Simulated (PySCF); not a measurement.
Run report: AlBrClF, spin–spin coupling calculation

System: AlBrClF, SMILES [F][Al]([Cl])[Br].
Method: OPBE/6-31G indirect spin-spin coupling, non-relativistic, IEF-PCM cyclohexane (PySCF 2.14.0).

The geometry comes from this level: GFN2-xTB. It belongs to a series of runs on one base structure; here: solvent cyclohexane; OPBE/6-31G.

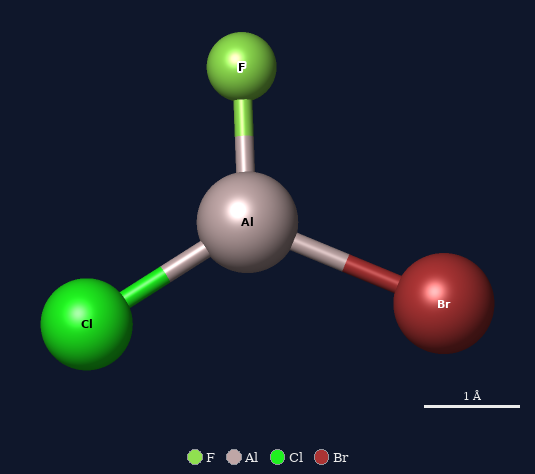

Figure 1. The structure as given in the input (ball-and-stick view, seen on its broad side). Sticks mark near contacts. Bond lengths as drawn: Al–Br 2.24 Å, Al–Cl 2.01 Å and Al–F 1.65 Å.

## Input
```
{"job": {"kind": "j", "xc": "OPBE", "basis": "6-31G", "solvent": "cyclohexane"}, "charge": 0, "multiplicity": 1}
F     -0.153838     1.719535    -0.004669
Al    -0.076536     0.074084    -0.005252
Cl    -1.759552    -1.029951    -0.000633
Br     2.000160    -0.758895    -0.012301
```

The first line tells a small driver script what to run in PySCF; the rest is the geometry in Å.

Launch command:
```bash
OMP_NUM_THREADS=1 python <driver script> task.json out
```

## Log
```
coarse grid: 25304 points
cycle   1  E = -3376.8307431577  dE = -6.146e-01  |g| = 7.986e-01  |ddm| = 2.160e+00
cycle   2  E = -3376.3452879202  dE =  4.855e-01  |g| = 1.823e+00  |ddm| = 2.561e+00
cycle   3  E = -3376.9411830949  dE = -5.959e-01  |g| = 2.952e-01  |ddm| = 1.805e+00
cycle   4  E = -3376.9619765820  dE = -2.079e-02  |g| = 5.335e-02  |ddm| = 4.637e-01
cycle   5  E = -3376.9627288597  dE = -7.523e-04  |g| = 1.165e-02  |ddm| = 8.651e-02
cycle   6  E = -3376.9627555156  dE = -2.666e-05  |g| = 3.477e-03  |ddm| = 1.327e-02
cycle   7  E = -3376.9627580561  dE = -2.541e-06  |g| = 5.137e-04  |ddm| = 3.987e-03
final grid: 48320 points
cycle   8  E = -3376.9627302041  dE =  7.345e-08  |g| = 8.639e-04  |ddm| = 2.286e-03
cycle   9  E = -3376.9627299161  dE =  2.880e-07  |g| = 1.417e-03  |ddm| = 3.187e-03
cycle  10  E = -3376.9627304120  dE = -4.959e-07  |g| = 1.831e-04  |ddm| = 1.808e-03
cycle  11  E = -3376.9627304198  dE = -7.792e-09  |g| = 9.715e-06  |ddm| = 2.050e-04
cycle  12  E = -3376.9627304198  dE = -2.092e-11  |g| = 9.502e-07  |ddm| = 1.392e-05
```

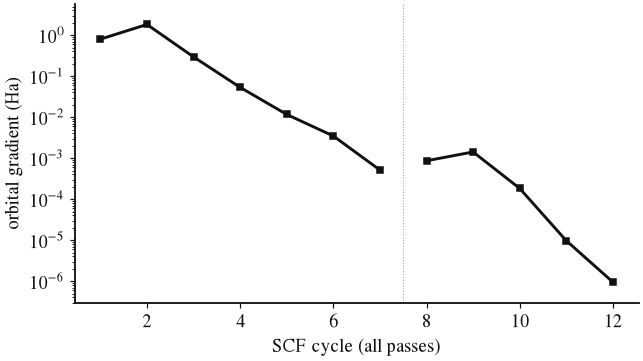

Figure 2. Convergence of the self-consistent field: orbital gradient against the SCF cycle. The dotted line marks the change from a coarse to the final integration grid. The first 7 cycles use a coarse grid, the final grid takes over at cycle 8, and the field converges after 12 cycles in all.

```
converged SCF energy = -3376.9627304198

Indirect spin-spin couplings (Hz)
  i      j    bonds     total        FC       PSO       DSO        SD
  0 F    1 Al   1   -366.616  -277.502   -93.037     0.659     3.265
```

## Key numbers

- outcome: converged
- total energy: −3376.962730 hartree
- HOMO: −7.83 eV
- LUMO: −2.30 eV
- dipole moment: 0.58 D
- hardware: 1 CPU thread, shared host
- wall time: 2.4 s
- peak memory: 0.34 GiB

## Notes

Settings chosen away from the usual ones: solvent cyclohexane; OPBE/6-31G. Spin–orbit coupling is left out, which matters for the heavy atoms.

Hardware used: one thread of Arm Neoverse V1. The machine was shared with other jobs.
